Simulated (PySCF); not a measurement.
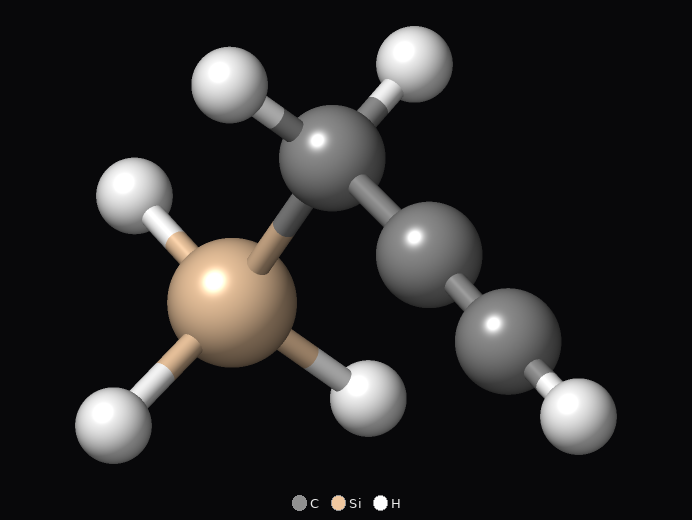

The picture comes from a calculation with PySCF.

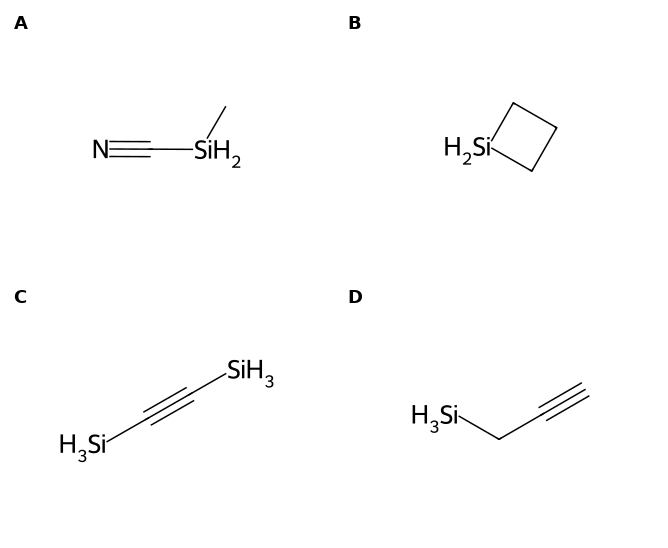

### The first picture shows one of the molecules drawn in the second. Which?

D, `C#CC[SiH3]`.

Time and hardware: 4 timed runs behind this (inputs of 9 to 12 atoms) took 12 to 27 s of wall time each, on one thread of various AMD EPYC and Intel Xeon processors. The hosts were shared with other jobs.
